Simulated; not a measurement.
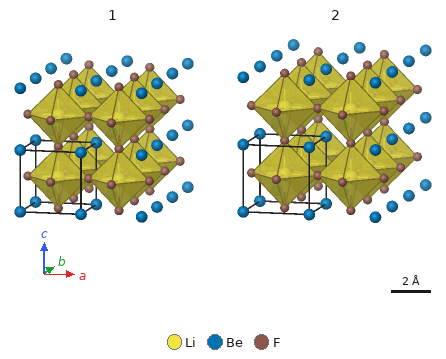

Two geometries of crystalline LiBeF3 (a generated structure, set up in Pm-3m) (coarse preliminary run), drawn at one scale. One is the start of a relaxation, the other its converged end. The picture is a polyhedral view of the cell of the calculation, repeated 2 × 3 × 2 with one cell outlined, seen slightly off an axis.

Theory: DFT PBE, scalar-relativistic, plane waves, PAW. Settings: plane-wave cutoff 420 eV; k-point mesh 6 × 6 × 6; occupations gaussian; smearing width 0.1 eV; no spin polarisation; cell and atoms relaxed; force threshold 0.05 eV/Å; at most 80 steps.

Which one is relaxed?

Answer. Structure 2 is the relaxed one. The energy falls by 204 meV per atom in 5 accepted moves (7 points after the start). All forces vanish by symmetry, so only the cell relaxes. Pressure: 40.62 GPa at the start and 0.15 GPa at the end. The SCF was repeated twice at an unchanged geometry on a basis and grid sized afresh for the cell, which shifted the energy by 31.8 meV per atom at most. The atoms keep their places relative to the cell (all moves are under 0.005 Å). The volume changes by +29.1 %, with a = b = c 3.250 → 3.539 Å (+8.9 %). Near-neighbour distances that change, for instance: F–Li 1.625 → 1.770 Å. The space group stays Pm-3m (No. 221). The run took 8.6 s on 1 thread of Arm Neoverse V2, on a shared host, peak memory 0.29 GiB.
